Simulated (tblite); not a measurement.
# GeH$_{3}$O$_{3}$F: geometry relaxation

The run: geometry relaxation of GeH$_{3}$O$_{3}$F, SMILES [OH][Ge]([OH])([OH])[F]. Method and program: GFN2-xTB geometry optimisation, gas phase (tblite 0.8.0).

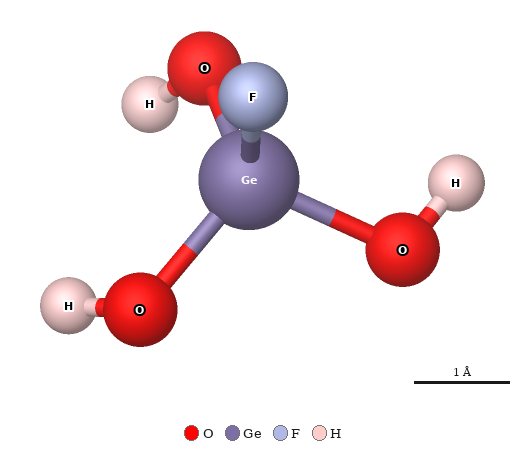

Figure 1. The input geometry (ball-and-stick view, seen at a tilt). Sticks mark near contacts.

## Input file
```
{"job": {"kind": "relax", "xc": "GFN2-xTB", "basis": "xTB"}, "charge": 0, "multiplicity": 1}
O     -0.336249     1.530369     0.222492
Ge     0.166216    -0.174892     0.296058
O      1.575406    -0.533353    -0.772406
O     -1.118841    -1.334538    -0.173284
F      0.611961    -0.510552     1.960905
H     -1.077239     1.700989    -0.401110
H      2.161817     0.250223    -0.740631
H     -1.953518    -0.911180    -0.414285
```

The first line tells a small driver script what to run in tblite; the rest is the geometry in Å.

Hardware: 1 CPU thread, shared host.

Launch command:
```bash
OMP_NUM_THREADS=1 python <driver script> task.json out
```

## Log
```
step      E/eV     max force
  0    -557.52780    1.780
  1    -557.63169    1.307
  2    -557.74101    0.985
  3    -557.76535    0.602
  4    -557.77501    0.219
  5    -557.77751    0.130
  6    -557.77856    0.138
  7    -557.78117    0.218
  8    -557.78384    0.207
  9    -557.78674    0.176
 10    -557.78934    0.162
 11    -557.79309    0.258
 12    -557.79872    0.372
 13    -557.80554    0.419
 14    -557.81303    0.312
 15    -557.81846    0.231
 16    -557.82177    0.257
 17    -557.82136    0.709
 18    -557.82883    0.215
 19    -557.83424    0.175
 20    -557.81492    1.568
 21    -557.84354    0.266
 22    -557.84752    0.165
 23    -557.81744    1.697
 24    -557.85151    0.140
 25    -557.85391    0.163
 26    -557.85089    1.143
 27    -557.85994    0.276
 28    -557.86261    0.320
 29    -557.86782    1.073
 30    -557.87564    0.329
 31    -557.87900    0.247
 32    -557.88350    0.322
 33    -557.88566    0.250
 34    -557.89054    0.191
 35    -557.89464    0.137
 36    -557.89376    0.457
 37    -557.89685    0.091
 38    -557.89748    0.107
 39    -557.89932    0.200
 40    -557.90027    0.218
 41    -557.90307    0.227
 42    -557.90673    0.263
 43    -557.91179    0.372
 44    -557.91733    0.194
 45    -557.89622    1.513
 46    -557.92387    0.195
 47    -557.92746    0.175
 48    -557.90617    1.475
 49    -557.93316    0.196
 50    -557.93710    0.158
 51    -557.90109    1.731
 52    -557.94315    0.144
 53    -557.94747    0.170
 54    -557.90816    1.891
 55    -557.95669    0.202
 56    -557.96265    0.238
 57    -557.93690    1.725
 58    -557.97647    0.307
 59    -557.98329    0.332
 60    -557.97659    1.262
 61    -557.99809    0.358
 62    -558.00266    0.349
 63    -558.00804    0.585
 64    -558.01376    0.318
 65    -558.01689    0.225
 66    -558.02368    0.321
 67    -558.02901    0.245
 68    -558.03465    0.158
 69    -558.03489    0.183
 70    -558.03677    0.153
 71    -558.03794    0.118
 72    -558.04237    0.177
 73    -558.04443    0.136
 74    -558.04592    0.139
 75    -558.04695    0.130
 76    -558.04761    0.055
 77    -558.04799    0.057
 78    -558.04832    0.070
 79    -558.04877    0.126
 80    -558.04955    0.123
 81    -558.05069    0.123
 82    -558.05169    0.101
 83    -558.05258    0.100
 84    -558.05331    0.095
 85    -558.05403    0.111
 86    -558.05456    0.079
 87    -558.05494    0.058
 88    -558.05541    0.078
 89    -558.05599    0.117
 90    -558.05663    0.149
 91    -558.05738    0.151
 92    -558.05840    0.147
 93    -558.05935    0.111
 94    -558.06037    0.127
 95    -558.06078    0.111
 96    -558.06112    0.072
 97    -558.06124    0.067
 98    -558.06134    0.023
 99    -558.06148    0.028
100    -558.06182    0.038
101    -558.06193    0.028
102    -558.06203    0.018
103    -558.06206    0.017
104    -558.06209    0.013
105    -558.06209    0.012
106    -558.06210    0.011
107    -558.06211    0.011
108    -558.06212    0.019
109    -558.06215    0.026
110    -558.06218    0.025
111    -558.06220    0.017
112    -558.06222    0.013
113    -558.06223    0.009
114    -558.06223    0.009
115    -558.06224    0.006
```

## Trajectory as extended XYZ (Å, eV, eV/Å), 26 of the 30 frames kept, from step=0 to step=115
```
8
Properties=species:S:1:pos:R:3:forces:R:3 step=0 energy=-557.52780
O    -0.3362    1.5304    0.2225   -0.5580  -0.6260  -0.6540
Ge    0.1662   -0.1749    0.2961   -0.0270  -0.7700  -0.7590
O     1.5754   -0.5334   -0.7724   -0.6040   1.2950   1.0620
O    -1.1188   -1.3345   -0.1733    0.4870   1.1080   0.2650
F     0.6120   -0.5106    1.9609   -0.1470   0.2000  -0.6500
H    -1.0772    1.7010   -0.4011    0.8380  -0.1380   0.7170
H     2.1618    0.2502   -0.7406   -0.2910  -0.7940  -0.1330
H    -1.9535   -0.9112   -0.4143    0.3020  -0.2760   0.1530
8
Properties=species:S:1:pos:R:3:forces:R:3 step=4 energy=-557.77501
O    -0.3325    1.4599    0.2068   -0.0630   0.0400  -0.0540
Ge    0.1563   -0.1945    0.2633   -0.0820   0.1680   0.1150
O     1.5161   -0.4777   -0.7055    0.1030  -0.0070  -0.0680
O    -1.0821   -1.2730   -0.1576   -0.0180  -0.1530  -0.0450
F     0.5970   -0.4939    1.8973   -0.0610   0.0550  -0.1860
H    -1.0531    1.7003   -0.3780    0.1080  -0.0070   0.1270
H     2.1665    0.2235   -0.7463    0.0460  -0.0590   0.0490
H    -1.9386   -0.9276   -0.4022   -0.0330  -0.0370   0.0640
8
Properties=species:S:1:pos:R:3:forces:R:3 step=8 energy=-557.78384
O    -0.3301    1.4709    0.2118    0.0940  -0.0490   0.0850
Ge    0.1451   -0.1829    0.2536    0.0410  -0.0600  -0.1930
O     1.5186   -0.4757   -0.7079   -0.0870  -0.0250  -0.0150
O    -1.0800   -1.2919   -0.1652    0.0340   0.0910  -0.0320
F     0.5852   -0.4809    1.8682    0.0080   0.0060   0.1220
H    -1.0490    1.7086   -0.3644   -0.1410   0.1260  -0.0760
H     2.1826    0.2112   -0.7341    0.0730   0.0010   0.0520
H    -1.9429   -0.9422   -0.3842   -0.0220  -0.0900   0.0570
8
Properties=species:S:1:pos:R:3:forces:R:3 step=12 energy=-557.79872
O    -0.3261    1.4889    0.2217   -0.2390  -0.0430  -0.2790
Ge    0.1345   -0.1722    0.1926    0.0450   0.0850   0.3590
O     1.5173   -0.4701   -0.7318    0.1780   0.0730  -0.1560
O    -1.0642   -1.3071   -0.2008   -0.0540   0.0760  -0.1590
F     0.5589   -0.4479    1.8347    0.0020  -0.0110  -0.0470
H    -1.0587    1.7654   -0.3336    0.1670   0.0110   0.1500
H     2.2330    0.1686   -0.6847   -0.1120  -0.1260   0.0540
H    -1.9652   -1.0084   -0.3204    0.0120  -0.0670   0.0770
8
Properties=species:S:1:pos:R:3:forces:R:3 step=20 energy=-557.81492
O    -0.3322    1.5224    0.1658   -0.1010   0.0510  -0.0290
Ge    0.1055   -0.1364    0.1166    0.0260   0.1790  -0.0100
O     1.4891   -0.4022   -0.8082    0.6490   0.1710   0.0880
O    -1.0395   -1.2661   -0.4440   -1.3830   0.2870   0.6800
F     0.5254   -0.3924    1.7750   -0.0870  -0.1030  -0.0550
H    -1.0920    1.9158   -0.2625    0.0940  -0.2190   0.0110
H     2.3253   -0.0090   -0.5118   -0.5330  -0.2170  -0.1470
H    -1.9521   -1.2151   -0.0532    1.3360  -0.1490  -0.5380
8
Properties=species:S:1:pos:R:3:forces:R:3 step=24 energy=-557.85151
O    -0.3314    1.5141    0.1764   -0.0080   0.0400   0.0280
Ge    0.1151   -0.1404    0.1402    0.0480   0.0580   0.0000
O     1.4953   -0.4212   -0.7932    0.0330  -0.0470  -0.0400
O    -1.0444   -1.2652   -0.3897    0.0270   0.1360  -0.0180
F     0.5342   -0.4126    1.7934   -0.0630  -0.0530  -0.0590
H    -1.0860    1.8724   -0.2844   -0.0120  -0.1060  -0.0370
H     2.3002    0.0348   -0.5511    0.0140   0.0140   0.0330
H    -1.9534   -1.1648   -0.1138   -0.0390  -0.0420   0.0920
8
Properties=species:S:1:pos:R:3:forces:R:3 step=28 energy=-557.86261
O    -0.3286    1.5282    0.1700   -0.0410   0.0380   0.0180
Ge    0.1140   -0.1272    0.1329    0.0560   0.0250  -0.0280
O     1.4910   -0.4135   -0.8010    0.1620   0.0230   0.0070
O    -1.0477   -1.2339   -0.4288   -0.2530   0.1500   0.1260
F     0.5281   -0.4228    1.7858   -0.0810  -0.0410  -0.0660
H    -1.0952    1.8646   -0.2893    0.0150  -0.0880  -0.0140
H     2.3046    0.0115   -0.5255   -0.0420  -0.0310  -0.0220
H    -1.9366   -1.1900   -0.0663    0.1830  -0.0770  -0.0210
8
Properties=species:S:1:pos:R:3:forces:R:3 step=32 energy=-557.88350
O    -0.3269    1.5624    0.1707   -0.0400  -0.0430  -0.0670
Ge    0.1270   -0.0923    0.1138   -0.0390  -0.0560   0.0010
O     1.5063   -0.4099   -0.8098    0.0940   0.0860   0.0590
O    -1.0765   -1.1366   -0.4685   -0.3150  -0.0140   0.0650
F     0.4944   -0.4647    1.7577   -0.0170  -0.0100   0.0410
H    -1.1127    1.8070   -0.3163    0.0340   0.0630   0.0240
H     2.3176   -0.0154   -0.4889    0.0470  -0.0200  -0.0630
H    -1.8997   -1.2335    0.0192    0.2340  -0.0060  -0.0590
8
Properties=species:S:1:pos:R:3:forces:R:3 step=36 energy=-557.89376
O    -0.3305    1.5706    0.1461    0.0440   0.0220  -0.0260
Ge    0.1252   -0.0807    0.0949    0.0050  -0.0340  -0.0320
O     1.5326   -0.3818   -0.8005    0.0460   0.0100   0.0270
O    -1.1473   -1.0409   -0.5148   -0.2870  -0.1180   0.3230
F     0.4528   -0.5081    1.7410   -0.0400   0.0050  -0.0150
H    -1.1271    1.7848   -0.3374    0.0070   0.0880   0.0260
H     2.3657   -0.0443   -0.4657   -0.1250  -0.0120  -0.0130
H    -1.8418   -1.2827    0.1141    0.3500   0.0400  -0.2910
8
Properties=species:S:1:pos:R:3:forces:R:3 step=40 energy=-557.90027
O    -0.3231    1.5672    0.1404    0.0330   0.0200  -0.0450
Ge    0.1187   -0.0888    0.0825   -0.0370   0.0580   0.0140
O     1.5313   -0.3823   -0.8038    0.0120  -0.0290  -0.0160
O    -1.1382   -1.0786   -0.5073   -0.1150  -0.0200   0.1120
F     0.4453   -0.4851    1.7349   -0.0250  -0.0230   0.0100
H    -1.1211    1.8352   -0.3133    0.0360  -0.0120   0.0270
H     2.3618   -0.0490   -0.4612   -0.0930   0.0090   0.0080
H    -1.8451   -1.3015    0.1055    0.1880  -0.0040  -0.1100
8
Properties=species:S:1:pos:R:3:forces:R:3 step=48 energy=-557.90617
O    -0.1852    1.6412   -0.0457   -0.4010   0.1170  -0.0940
Ge    0.0755   -0.0484    0.0218   -0.0270   0.0850  -0.0460
O     1.5284   -0.4165   -0.7781    0.0540  -0.0570   0.1700
O    -1.2766   -0.9453   -0.4970   -0.4700  -0.8730   1.0820
F     0.2278   -0.5677    1.6847    0.1110   0.1620   0.0190
H    -1.0815    1.9456   -0.2428    0.4290  -0.1690   0.1750
H     2.3201   -0.0342   -0.3944   -0.0590  -0.0260  -0.0950
H    -1.5789   -1.5577    0.2292    0.3630   0.7600  -1.2110
8
Properties=species:S:1:pos:R:3:forces:R:3 step=52 energy=-557.94315
O    -0.2104    1.6264   -0.0082   -0.0200   0.0310  -0.0480
Ge    0.0845   -0.0567    0.0353   -0.0430   0.0370  -0.0020
O     1.5282   -0.4155   -0.7796   -0.0020  -0.0750   0.0860
O    -1.2458   -0.9759   -0.4964   -0.0650   0.0540  -0.0400
F     0.2761   -0.5413    1.6972    0.0700   0.1100   0.0450
H    -1.0876    1.9242   -0.2511    0.0630  -0.0530   0.0900
H     2.3258   -0.0336   -0.4126   -0.0010   0.0120  -0.0470
H    -1.6412   -1.5104    0.1932   -0.0030  -0.1170  -0.0840
8
Properties=species:S:1:pos:R:3:forces:R:3 step=56 energy=-557.96265
O    -0.1770    1.6336   -0.0512   -0.1770   0.0280  -0.0560
Ge    0.0788   -0.0547    0.0384   -0.0630   0.0560  -0.0070
O     1.5270   -0.4440   -0.7545    0.0370  -0.0760   0.0890
O    -1.2772   -0.9448   -0.4801   -0.1110  -0.0760   0.0790
F     0.2502   -0.5311    1.7058    0.0700   0.1160   0.0550
H    -1.0730    1.9347   -0.2234    0.1940  -0.0710   0.1130
H     2.3154   -0.0081   -0.4274   -0.0460  -0.0150  -0.0590
H    -1.6146   -1.5686    0.1702    0.0980   0.0390  -0.2140
8
Properties=species:S:1:pos:R:3:forces:R:3 step=60 energy=-557.97659
O    -0.1079    1.6288   -0.1570   -0.4690  -0.0110   0.0900
Ge    0.0601   -0.0594    0.0712    0.0380   0.0440  -0.0850
O     1.5161   -0.5440   -0.6583    0.7290   0.5430   0.1610
O    -1.3351   -0.8913   -0.4504   -0.2930  -0.9500   0.6420
F     0.2360   -0.4392    1.7659   -0.0680   0.0920  -0.0180
H    -1.0139    1.9605   -0.1266    0.3880  -0.0650   0.0240
H     2.2674    0.0698   -0.5081   -0.7540  -0.6550  -0.1770
H    -1.5933   -1.7081    0.0410    0.4290   1.0020  -0.6370
8
Properties=species:S:1:pos:R:3:forces:R:3 step=64 energy=-558.01376
O    -0.1166    1.6173   -0.1572    0.0820  -0.0950   0.0030
Ge    0.0552   -0.0640    0.0715    0.0490  -0.0020  -0.0180
O     1.5153   -0.5525   -0.6415    0.1290   0.0660  -0.0040
O    -1.3200   -0.9184   -0.4578   -0.0910  -0.1300   0.1530
F     0.2409   -0.3983    1.7730   -0.1020   0.0470  -0.0080
H    -0.9952    1.9809   -0.1032   -0.1420   0.0770   0.0500
H     2.2471    0.0604   -0.5240   -0.1340  -0.1620  -0.0430
H    -1.5973   -1.7083    0.0169    0.2100   0.1980  -0.1330
8
Properties=species:S:1:pos:R:3:forces:R:3 step=68 energy=-558.03465
O    -0.0955    1.6058   -0.2290    0.0730  -0.0350  -0.0280
Ge    0.0392   -0.0657    0.0658   -0.0230   0.0420   0.0080
O     1.5174   -0.6149   -0.5681   -0.1500  -0.0270  -0.0390
O    -1.3488   -0.9175   -0.4367    0.0580   0.0070   0.0490
F     0.1437   -0.3104    1.7857   -0.0500   0.0130   0.0440
H    -0.9196    2.0340   -0.0120   -0.0960   0.0260   0.0310
H     2.1909    0.0627   -0.5845    0.1480  -0.0150  -0.0240
H    -1.4979   -1.7769   -0.0435    0.0400  -0.0100  -0.0420
8
Properties=species:S:1:pos:R:3:forces:R:3 step=76 energy=-558.04761
O    -0.1100    1.6216   -0.2622   -0.0470   0.0170   0.0230
Ge    0.0230   -0.0400    0.0769   -0.0200   0.0020  -0.0330
O     1.4763   -0.6314   -0.5704    0.0040  -0.0300   0.0190
O    -1.3297   -0.9386   -0.4287   -0.0240   0.0200   0.0310
F     0.0685   -0.2277    1.8108    0.0450   0.0130  -0.0240
H    -0.8900    2.0784    0.0506    0.0060  -0.0250  -0.0110
H     2.2081   -0.0164   -0.6104   -0.0010  -0.0200   0.0270
H    -1.4167   -1.8289   -0.0887    0.0380   0.0210  -0.0320
8
Properties=species:S:1:pos:R:3:forces:R:3 step=80 energy=-558.04955
O    -0.1205    1.6229   -0.2714    0.0970  -0.0260  -0.0500
Ge    0.0205   -0.0344    0.0768    0.0350   0.0110   0.0090
O     1.4734   -0.6556   -0.5488   -0.0400   0.0110   0.0060
O    -1.3335   -0.9280   -0.4255   -0.0470  -0.0460   0.0470
F     0.0642   -0.1878    1.8146    0.0330  -0.0120  -0.0310
H    -0.8862    2.0750    0.0730   -0.1070   0.0540   0.0270
H     2.2032   -0.0419   -0.6213    0.0170  -0.0140   0.0340
H    -1.3915   -1.8331   -0.1197    0.0130   0.0220  -0.0420
8
Properties=species:S:1:pos:R:3:forces:R:3 step=84 energy=-558.05331
O    -0.1386    1.6430   -0.2630   -0.0790   0.0170   0.0330
Ge    0.0242   -0.0170    0.0687   -0.0250   0.0050  -0.0360
O     1.4587   -0.6538   -0.5676    0.0580  -0.0300  -0.0700
O    -1.3358   -0.9101   -0.4223   -0.0430  -0.0120   0.0550
F     0.1157   -0.1884    1.7966    0.0000  -0.0040   0.0700
H    -0.9388    2.0596    0.0602    0.0760  -0.0130  -0.0510
H     2.2370   -0.0986   -0.5711   -0.0150   0.0130   0.0380
H    -1.3927   -1.8175   -0.1237    0.0290   0.0230  -0.0390
8
Properties=species:S:1:pos:R:3:forces:R:3 step=88 energy=-558.05541
O    -0.1488    1.6493   -0.2599    0.0440  -0.0360  -0.0070
Ge    0.0278   -0.0118    0.0626    0.0150  -0.0190   0.0390
O     1.4590   -0.6595   -0.5887   -0.0450   0.0640   0.0010
O    -1.3439   -0.8951   -0.4119   -0.0250  -0.0270   0.0420
F     0.1309   -0.1919    1.7987    0.0160   0.0140  -0.0450
H    -0.9593    2.0550    0.0458    0.0040   0.0070  -0.0110
H     2.2480   -0.1210   -0.5406   -0.0150  -0.0040   0.0230
H    -1.3842   -1.8079   -0.1282    0.0070   0.0000  -0.0420
8
Properties=species:S:1:pos:R:3:forces:R:3 step=92 energy=-558.05840
O    -0.1477    1.6396   -0.2643   -0.0410   0.0910   0.0200
Ge    0.0260   -0.0150    0.0726   -0.0450   0.0440  -0.0180
O     1.4411   -0.6590   -0.6046    0.1070   0.0570   0.0160
O    -1.3538   -0.8847   -0.3911   -0.0660  -0.1210   0.0530
F     0.1575   -0.1704    1.8032    0.0160  -0.0150   0.0150
H    -0.9566    2.0576    0.0342    0.0760  -0.0370  -0.0330
H     2.2384   -0.1367   -0.5084   -0.0440  -0.0570  -0.0090
H    -1.3753   -1.8145   -0.1639   -0.0040   0.0370  -0.0440
8
Properties=species:S:1:pos:R:3:forces:R:3 step=96 energy=-558.06112
O    -0.1488    1.6515   -0.2715   -0.0150  -0.0060  -0.0190
Ge    0.0123   -0.0057    0.0660    0.0070   0.0080  -0.0120
O     1.4232   -0.6587   -0.6211    0.0150   0.0170   0.0320
O    -1.3762   -0.8890   -0.3614    0.0250  -0.0540   0.0390
F     0.1830   -0.1332    1.7969    0.0020  -0.0290   0.0100
H    -0.9540    2.0720    0.0269   -0.0020   0.0160  -0.0050
H     2.2389   -0.1864   -0.4543   -0.0260  -0.0180  -0.0160
H    -1.3489   -1.8334   -0.2037   -0.0050   0.0660  -0.0280
8
Properties=species:S:1:pos:R:3:forces:R:3 step=104 energy=-558.06209
O    -0.1523    1.6475   -0.2866    0.0080  -0.0010   0.0110
Ge    0.0110   -0.0043    0.0760    0.0030   0.0000  -0.0100
O     1.4189   -0.6695   -0.6041   -0.0070  -0.0030   0.0030
O    -1.3797   -0.8859   -0.3421    0.0010   0.0030   0.0020
F     0.1829   -0.1263    1.8066   -0.0010   0.0020   0.0040
H    -0.9458    2.0809    0.0246   -0.0070   0.0040  -0.0050
H     2.2344   -0.1904   -0.4628    0.0010   0.0010  -0.0030
H    -1.3398   -1.8351   -0.2339    0.0010  -0.0060  -0.0010
8
Properties=species:S:1:pos:R:3:forces:R:3 step=108 energy=-558.06212
O    -0.1507    1.6479   -0.2838    0.0100   0.0020   0.0000
Ge    0.0113   -0.0045    0.0753   -0.0080  -0.0010   0.0170
O     1.4190   -0.6699   -0.6032    0.0090  -0.0010  -0.0030
O    -1.3793   -0.8866   -0.3417   -0.0040  -0.0050  -0.0030
F     0.1819   -0.1270    1.8068    0.0000   0.0010  -0.0040
H    -0.9457    2.0814    0.0231   -0.0080   0.0010  -0.0020
H     2.2337   -0.1883   -0.4653   -0.0040  -0.0030  -0.0040
H    -1.3406   -1.8360   -0.2335    0.0050   0.0070  -0.0010
8
Properties=species:S:1:pos:R:3:forces:R:3 step=112 energy=-558.06222
O    -0.1447    1.6481   -0.2772   -0.0010  -0.0020   0.0020
Ge    0.0116   -0.0055    0.0810    0.0020  -0.0010   0.0010
O     1.4188   -0.6730   -0.5985    0.0060   0.0070   0.0010
O    -1.3809   -0.8843   -0.3386    0.0050   0.0000   0.0000
F     0.1806   -0.1299    1.8115    0.0000  -0.0010  -0.0010
H    -0.9472    2.0785    0.0145   -0.0020   0.0030  -0.0020
H     2.2307   -0.1823   -0.4764   -0.0100  -0.0080  -0.0020
H    -1.3393   -1.8345   -0.2385    0.0010   0.0020   0.0000
8
Properties=species:S:1:pos:R:3:forces:R:3 step=115 energy=-558.06224
O    -0.1458    1.6493   -0.2755   -0.0010   0.0000   0.0000
Ge    0.0118   -0.0043    0.0818    0.0030   0.0020  -0.0040
O     1.4172   -0.6733   -0.6001   -0.0010   0.0040   0.0020
O    -1.3807   -0.8829   -0.3373    0.0000   0.0030   0.0000
F     0.1834   -0.1290    1.8117    0.0010  -0.0020   0.0030
H    -0.9507    2.0783    0.0117    0.0010   0.0000  -0.0010
H     2.2315   -0.1881   -0.4737   -0.0020  -0.0020  -0.0010
H    -1.3370   -1.8331   -0.2408   -0.0010  -0.0050   0.0000
```

## Results in brief

| quantity | value |
| --- | --- |
| outcome | converged |
| total energy | −558.0622 eV |
| wall time | 1 s |
| peak memory | 0.18 GiB |

Hardware: one thread of Arm Neoverse V2. The machine was shared with other jobs.
